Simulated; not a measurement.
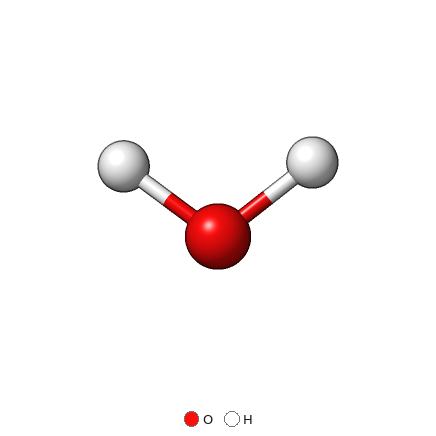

Simulated data, not a measurement (program: the program).

### Count the atoms of each element.

H2O, 3 atoms: 2 hydrogen and 1 oxygen.

### Which point group does it belong to?

C2v.

Time and hardware: a run of the PBE0-D4/def2-TZVP relaxation behind this (3 atoms in its input) needed 1 s (wall time) on 4 threads of Arm Neoverse V1. The host was shared, so the time is rough. The program was a development build.
